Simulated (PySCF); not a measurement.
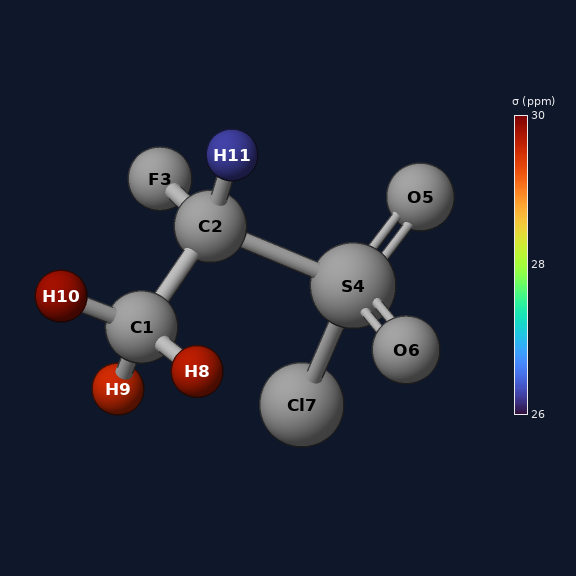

Atoms are coloured by their isotropic NMR shieldings (H only, the others grey). The computed structure is the end point of a GFN2-xTB optimisation. No frequency run is at hand to confirm it as a minimum. Properties computed with GIAO PBE0/pcSseg-1 NMR shielding, non-relativistic, gas phase (PySCF 2.14.0).

List the isotropic NMR shieldings of the H atoms.

```csv
atom,σ (ppm)
H8,29.69
H9,29.56
H10,29.82
H11,26.25
```

The PBE0/pcSseg-1 NMR shielding run behind this (11 atoms in its input) took 14 s on one thread of Arm Neoverse V2, with a peak memory of 0.71 GiB. The host was shared, so the time is rough.
